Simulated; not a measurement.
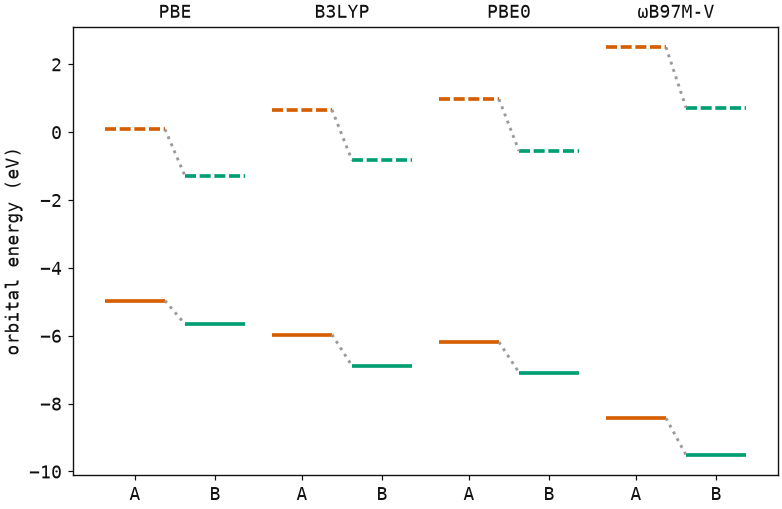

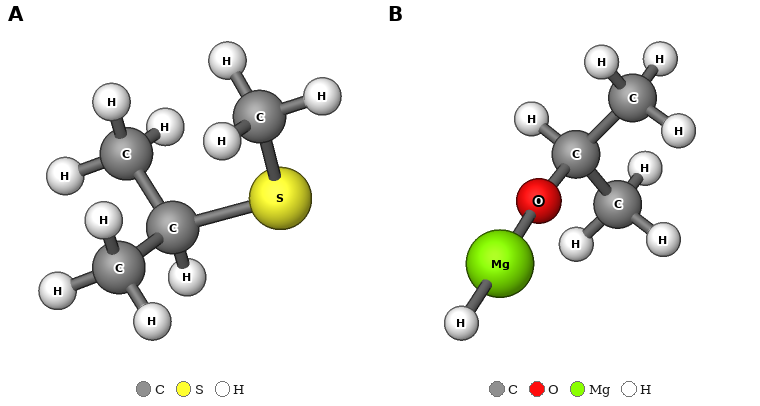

One change: A, C₄H₁₀S (SMILES CSC(C)C), becomes B, C₃H₈MgO (SMILES CC(C)[O][MgH]). CH₃S (bound through S) on C is replaced by MgHO (bound through O). HOMO (solid) and LUMO (dashed) computed in def2-TZVPP at PBE0-D4/def2-TZVP geometries, both minima by their frequencies, gas phase. Empty levels above zero depend strongly on the basis.

### What does the change do to HOMO and LUMO?

PBE: the HOMO falls by 0.70 eV, the LUMO falls by 1.38 eV, and the separation goes from 5.05 to 4.37 eV. B3LYP: the HOMO falls by 0.92 eV, the LUMO falls by 1.49 eV, and the separation goes from 6.63 to 6.05 eV. PBE0: the HOMO falls by 0.90 eV, the LUMO falls by 1.53 eV, and the separation goes from 7.16 to 6.53 eV. ωB97M-V: the HOMO falls by 1.09 eV, the LUMO falls by 1.78 eV, and the separation goes from 10.93 to 10.24 eV.

### Do the functionals agree on the effect?

They agree on the direction for both levels; the HOMO shift lies between −1.09 and −0.70 eV and the LUMO shift between −1.78 and −1.38 eV, while the separations themselves differ by up to 5.9 eV between functionals.

Known limits of this run: one conformer of each flexible molecule.
